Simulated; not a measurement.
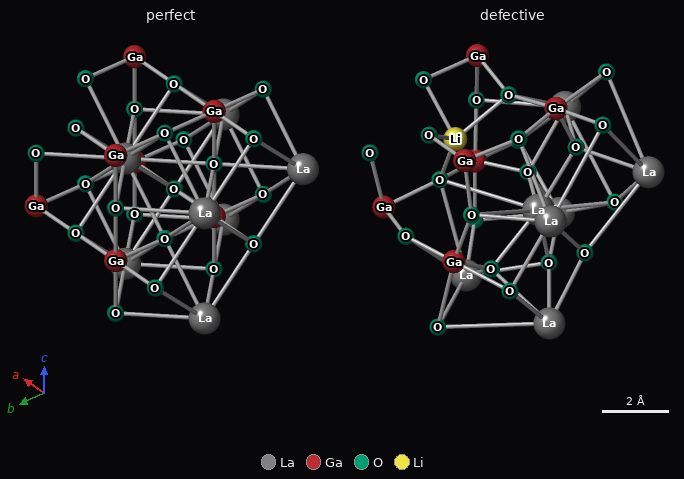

Left: perfect LaGaO3. Right: the same region with a pair of point defects, after relaxing the atoms in a supercell of 40 sites. The picture is a ball-and-stick view of the atoms within 4.9 Å of one point, seen from a free direction.

The calculation used DFT, PBEsol, PAW, plane waves. Settings: plane-wave cutoff 420 eV; k-point mesh 1 × 1 × 1; mesh shifted by (0.25, 0.25, 0.25); collinear spin. Fermi-Dirac smearing of 0.01 eV. The axes drawn are those of the host's conventional cell.

Q: What kind of defect was made?

A: A lanthanum atom is replaced by lithium and a gallium atom is replaced by lanthanum, the two sites 3.3 Å apart.

The charge state of the cell is 0.

Q: What does the relaxation do around it?

A: In the host the La atom has 12 O at 2.73 Å; the Li atom ends with 4 O at 1.97 to 2.13 Å. In the host the Ga atom has 6 O at 1.93 Å; the La atom ends with 6 O at 2.16 to 2.59 Å. Of the host's atoms, an oxygen atom moves furthest from its site, by 1.11 Å. The Li atom itself moves about 0.71 Å from where it was put, the exact value depending on how a shift of the host is counted. The La atom itself moves about 0.67 Å from where it was put, the exact value depending on how a shift of the host is counted. The cell ends without a net magnetic moment.

Limits of the set-up: the periodic images lie only 7.7 Å apart, so the values are limited by the cell's size.

Run time: the PBEsol relaxation behind this (40 atoms in its input) took 41 s of wall time on one NVIDIA GB300 GPU, with 8 threads of Arm Neoverse V2. Command: `dft run in.yaml --threads 8 --pin off --max-ram 118750MiB --runs-dir r --events-out ev --progress --plain --backend cuda --devices 0,`. The machine was shared, and the program was a development build.
